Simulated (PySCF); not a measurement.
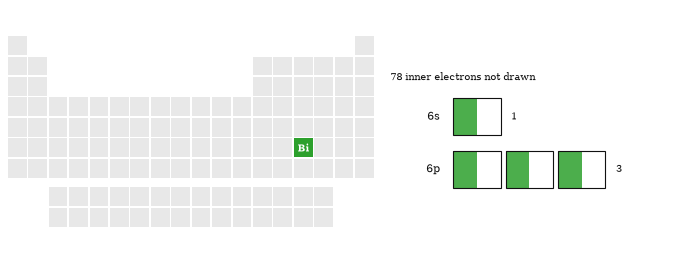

Figure 1. Left, the place of bismuth in the periodic table; right, the outer shells of the nominal configuration: a box for each of the 2l + 1 orbitals, shaded by the share of the shell that is filled, with the electron count at the right.

**Atomic calculation, with input and output: Bi⁺**

- system: Bi⁺, configuration 1s2 2s2 2p6 3s2 3p6 3d10 4s2 4p6 4d10 4f14 5s2 5p6 5d10 6s1 6p3, multiplicity 5.
- method: unrestricted wB97X, aug-cc-pwCVDZ-PP with ECP60, scalar-relativistic core potential (PySCF)

**Key numbers**

- outcome: converged
- total energy (valence electrons, under a core potential): −213.996839 hartree
- ⟨S²⟩: 6.002
- static polarisability: 27.8 bohr³
- C₆ of the like pair: 255 hartree bohr⁶
- SCF iterations: 6
- hardware: 1 CPU thread, shared host
- CPU time: 4.9 s (integrals apart)

**Notes**

This is not the ground configuration of the species. Limits: close to jj coupling, the high-spin determinant is a model state.

**Input**
```python
from pyscf import gto, scf, dft, mp, cc
mol = gto.M(atom="Bi 0 0 0", charge=1, spin=4, symmetry="D2h",
            basis="aug-cc-pwCVDZ-PP",
            ecp="aug-cc-pwCVDZ-PP")
mf = dft.UKS(mol, xc="WB97X")
mf.irrep_nelec = {'Ag': (4, 3), 'B1g': (1, 1), 'B2g': (1, 1), 'B3g': (1, 1), 'B1u': (2, 1), 'B2u': (2, 1), 'B3u': (2, 1)}
mf.kernel()
```

The script is an equivalent of what the driver set up; the driver started from orbitals of its own, so the log can be shorter than this script's would be, and it computed the properties (radii, ⟨L²⟩, response) afterwards. It held the occupations shell by shell, which the script's counts by irreducible representation don't always enforce.

**Output (extracts)**
```
damping factor = 0
level_shift factor = 0
DIIS = <class 'pyscf.scf.diis.CDIIS'>
diis_start_cycle = 1
diis_space = 10
diis_damp = 0
SCF conv_tol = 1e-09
SCF conv_tol_grad = None
number electrons alpha = 13  beta = 9
XC functionals = WB97X
    J.-D. Chai and M. Head-Gordon.,  J. Chem. Phys. 128, 084106 (2008)
cycle= 1 E= -213.996583950457  delta_E= -0.00755  |g|= 0.0199  |ddm|= 0.564
cycle= 2 E= -213.996817343412  delta_E= -0.000233  |g|= 0.00611  |ddm|= 0.0612
cycle= 3 E= -213.996837019548  delta_E= -1.97e-05  |g|= 0.00232  |ddm|= 0.024
cycle= 4 E= -213.996838788541  delta_E= -1.77e-06  |g|= 0.000376  |ddm|= 0.00374
cycle= 5 E= -213.996838856105  delta_E= -6.76e-08  |g|= 1.34e-05  |ddm|= 0.00123
cycle= 6 E= -213.996838856257  delta_E= -1.52e-10  |g|= 1.22e-06  |ddm|= 6.95e-05
converged SCF energy = -213.996838856257  <S^2> = 6.002292  2S+1 = 5.0009167
```

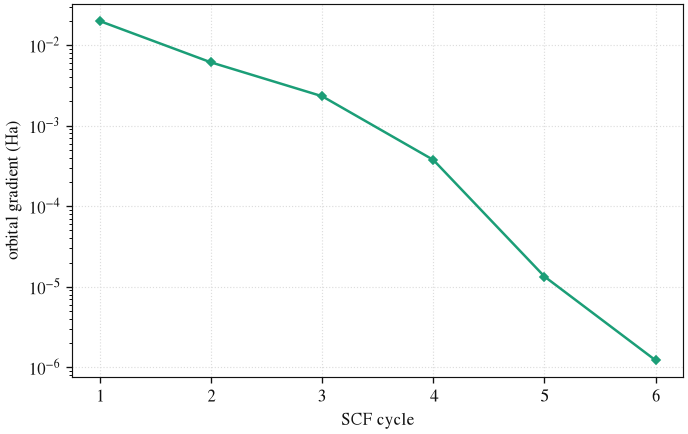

Figure 2. Convergence: orbital gradient against the SCF cycle. The residual falls at every step. It goes from 0.020 to 1.2×10⁻⁶ in 6 steps.

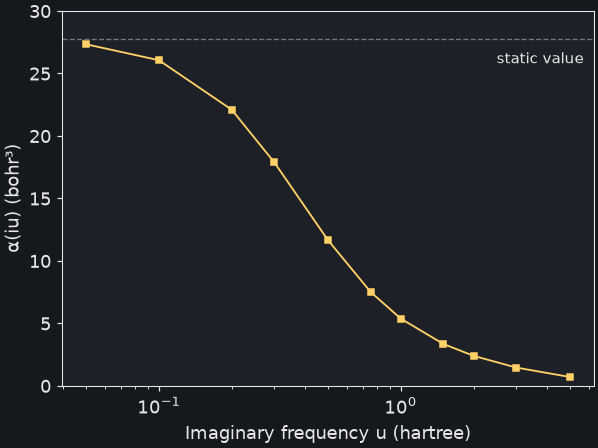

Figure 3. Dipole polarisability at imaginary frequency of Bi⁺ ([Xe] 4f¹⁴ 5d¹⁰ 6s 6p³). Coupled response at the wB97X level; PySCF, aug-cc-pwCVDZ-PP with a 60-electron core potential, unrestricted single determinants, no spin-orbit coupling. The static dipole polarisability is 27.8 bohr³; α(iu) falls to half of it near u = 0.42 hartree. The Casimir–Polder integral gives C₆ = 255 hartree bohr⁶ for two such species.

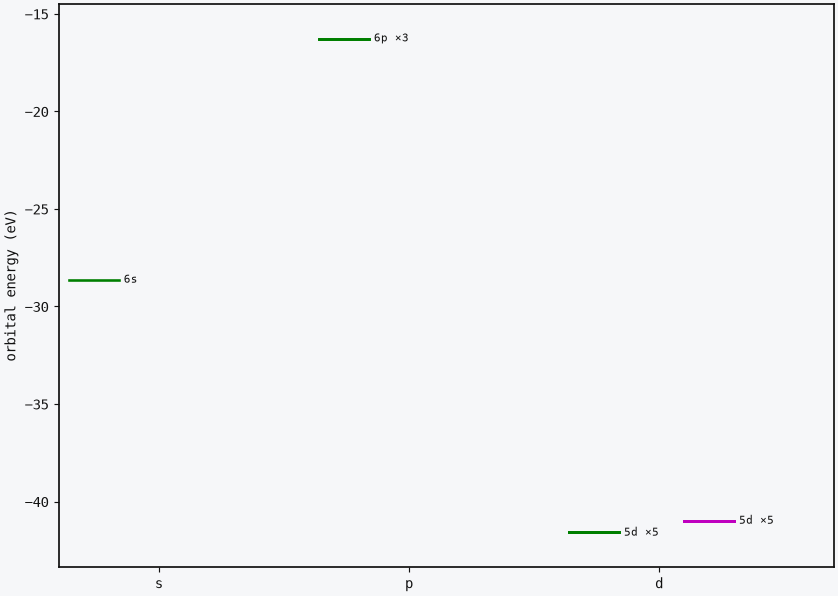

Figure 4. Orbital energies of the mean field, from the top down to −41.6 eV, by angular momentum, α spin at the left of each column and β at the right; ×n counts the orbitals under one label. Empty levels that the record names by l alone aren't drawn. The highest filled orbital is 6p α at −16.3 eV, the lowest empty one s β at −17.2 eV.

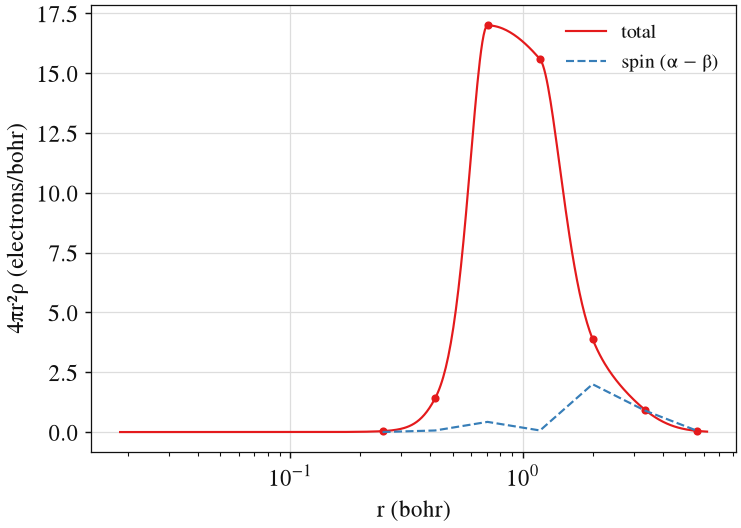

Figure 5. Spherically averaged radial density 4πr²ρ of the mean field (valence electrons alone, under a core potential) and its spin part; markers are the stored points, which are sparse, and the line is a monotone interpolation between them. The largest stored value is 17.0 electrons/bohr at r = 0.70 bohr. Root-mean-square radii of the shells: 5s 0.892, 5p 1.02, 5d 1.32, 6s 2.28, 6p 2.86 bohr.
